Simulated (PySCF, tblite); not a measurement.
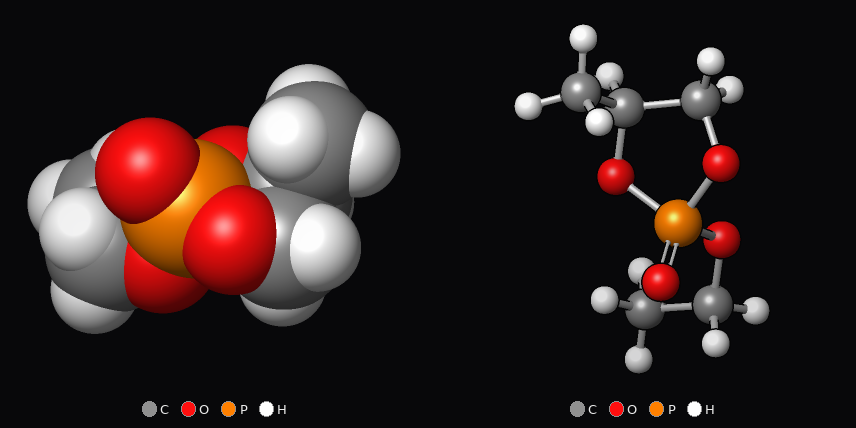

Two views of one molecule.

The computed structure is the end point of a GFN2-xTB optimisation. A GFN2-xTB frequency run at this geometry shows a minimum.

Which formula does it have?

C5H11O4P, 21 atoms: 5 carbon, 11 hydrogen, 4 oxygen and 1 phosphorus.

Does it have rings?

Independent rings (smallest set): 1 of 5 members.

Which point group does it belong to?

C1.

More results for the same structure follow; atom numbers are the same in all pictures, views and colours differ.

Ring current

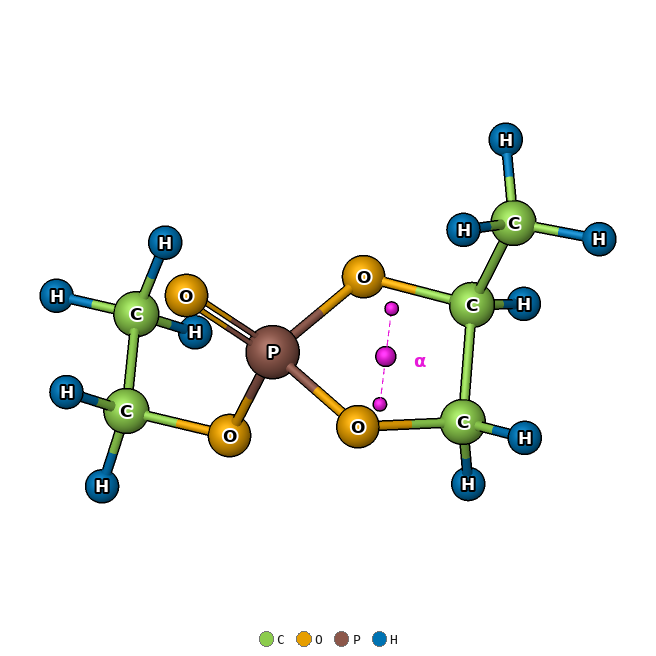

The small points mark where nucleus-independent chemical shifts (NICS) were computed: at the centre of each lettered ring and 1 Å above and below it. A GFN2-xTB frequency run at this geometry shows a minimum. Method: GIAO PBE0/pcSseg-1 NMR shielding, non-relativistic, gas phase (PySCF 2.14.0).

Give NICS(0), NICS(1) and the out-of-plane component NICS(1)zz for each ring (means of the two sides).

```tsv
ring	members	NICS(0)	NICS(1)	NICS(1)zz
α	C2O2P	−8.4	−3.0	−4.1
```

Values in ppm.

What do the values say about the ring currents?

Ring α: weak, as in a non-aromatic ring. NICS is one index among several.

Electronic properties

A GFN2-xTB frequency run at this geometry shows a minimum. Method: PBE0/pcSseg-1, gas phase (PySCF 2.14.0).

Estimate the HOMO energy (Kohn–Sham orbital).

−8.19 eV.

What is the dipole moment?

3.97 D.

Estimate the LUMO energy (Kohn–Sham orbital).

1.20 eV.

Quadrupole coupling

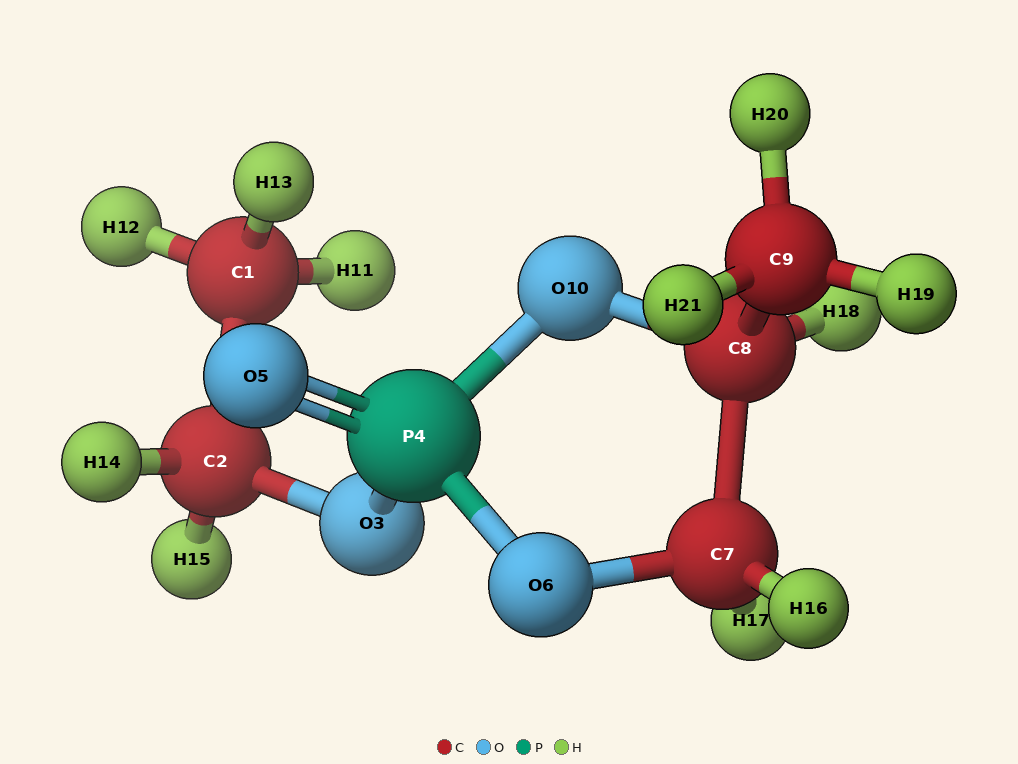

A GFN2-xTB frequency run at this geometry shows a minimum. Electric field gradients from the ground-state density, PBE0/pcSseg-1 (PySCF 2.14.0), non-relativistic apart from any core potentials.

Give the largest field-gradient component, the quadrupole coupling constant and the asymmetry for 17O at O3 (Q = −25.6 mb), 17O at O5 (Q = −25.6 mb), 17O at O6 (Q = −25.6 mb), 17O at O10 (Q = −25.6 mb), 2H at H11 (Q = 2.86 mb), 2H at H12 (Q = 2.86 mb).

```tsv
atom	V_zz (a.u.)	e²qQ/h (MHz)	η
O3	1.668	−10.03	0.74
O5	0.765	−4.60	0.34
O6	1.660	−9.99	0.81
O10	1.673	−10.06	0.81
H11	0.314	0.211	0.02
H12	0.317	0.213	0.03
```

The geometry is semi-empirical. Around P such bond lengths and angles can be off by a tenth of an ångström or more and by several degrees, and values that hang on the shape move with them.

Timing: one of the runs behind this, the PBE0/pcSseg-1 NMR shielding run (21 atoms in its input), needed 58 s on one thread (processor not recorded).
